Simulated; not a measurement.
**AlFH3NO···H2: density, localisation and related maps**

```json
{"atom": "Al", "x (Å)": "0.1744", "y (Å)": "0.6929", "z (Å)": "-0.3703"}
{"atom": "H", "x (Å)": "-0.2511", "y (Å)": "-0.4526", "z (Å)": "2.4641"}
{"atom": "O", "x (Å)": "1.6600", "y (Å)": "-0.0925", "z (Å)": "-0.6458"}
{"atom": "H", "x (Å)": "1.6797", "y (Å)": "-0.9673", "z (Å)": "-1.0434"}
{"atom": "F", "x (Å)": "-1.2476", "y (Å)": "-0.0387", "z (Å)": "-0.7981"}
{"atom": "N", "x (Å)": "0.1568", "y (Å)": "2.3021", "z (Å)": "0.3492"}
{"atom": "H", "x (Å)": "0.9902", "y (Å)": "2.8140", "z (Å)": "0.5994"}
{"atom": "H", "x (Å)": "-0.6727", "y (Å)": "2.8552", "z (Å)": "0.5048"}
{"atom": "H", "x (Å)": "-0.1757", "y (Å)": "0.2800", "z (Å)": "2.3430"}
```

Level of theory: RKS PBE0/6-31G*.

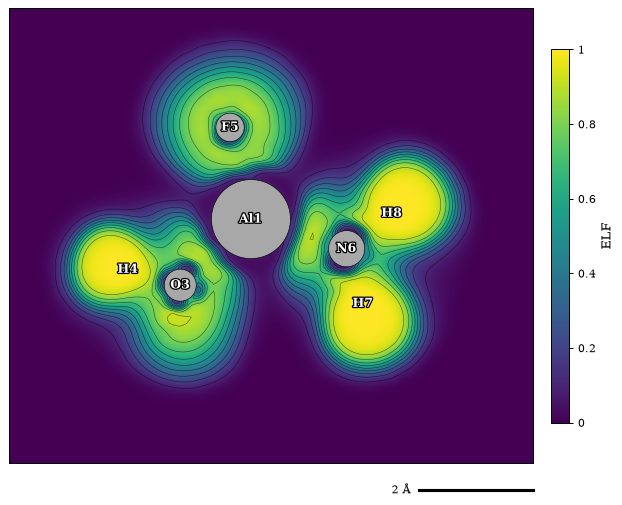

Figure 1. Electron localisation function on the plane of atoms Al1, O3 and H4. Grey discs cover the atomic cores.

**What do the fields say about this system?**

The section cuts through Al, O, H, F and N sites.
Al–F (1.66 Å): the ELF peaks at about 0.85 in the valence shell of F, 0.6 Å from its nucleus, and is about 0.35 at the midpoint.
Al–O (1.70 Å): the ELF peaks at about 0.85 in the valence shell of O, 0.6 Å from its nucleus, and is about 0.45 at the midpoint.
Al–N (1.76 Å): the ELF peaks at about 0.90 in the valence shell of N, 0.6 Å from its nucleus, and is about 0.60 at the midpoint.
O–H (0.96 Å): the ELF climbs to about 1 towards the hydrogen, as it does in any bond to H (an ordinary covalent bond to hydrogen).
N–H (1.01 Å): the ELF climbs to about 1 towards the hydrogen; a covalent bond by its length.
The ELF also peaks beside O3 and F5, away from the bonds: lone-pair regions.

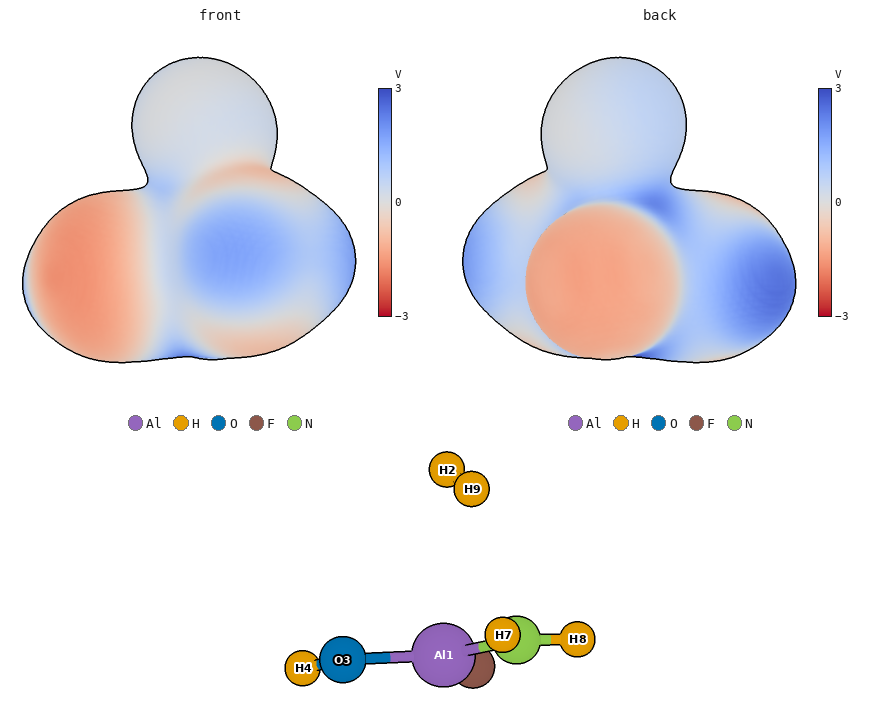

Figure 2. The electrostatic potential painted on the density surface at 0.002 e/bohr³, seen from the front and from behind; the colour scale runs from red (negative) to blue (positive). The bare structure is drawn below in the same view.

**Which sites attract a positive test charge, and which a negative one?**

A positive charge is drawn to the negative regions and a negative charge to the positive ones. The most negative region (about −1.6 V, or −37 kcal/mol for a unit charge) lies over O3, the most positive (about +2.7 V, or +62 kcal/mol for a unit charge) over Al1. O3 is a likely acceptor of a hydrogen bond.

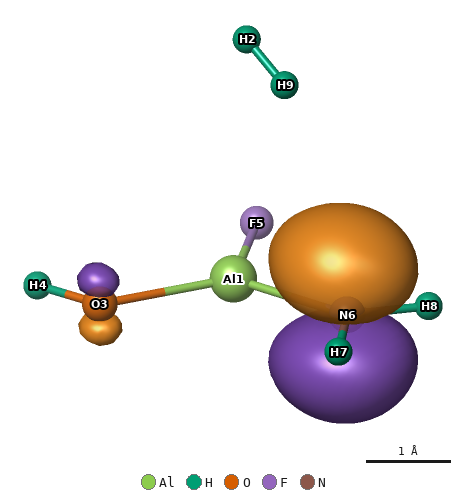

Figure 3. The HOMO at ±0.2 Å⁻³ᐟ² (orange and purple are the two phases), seen at a tilt.

**Describe this orbital and give its energy.**

By Hirshfeld shares it lies mainly on N6 (about 75 %); largely a lone pair of N6. Its energy is −7.24 eV.

Time and hardware: the PBE0/6-31G* relaxation behind this (9 atoms in its input) took 35 s of wall time on one thread of Arm Neoverse V1, with a peak memory of 0.17 GiB. Command: `dft run input.yaml --threads 1 --pin off --max-ram 2048MiB --backend cpu --events-out ev --progress --plain --runs-dir out`. The host was shared, and the program was a development build.
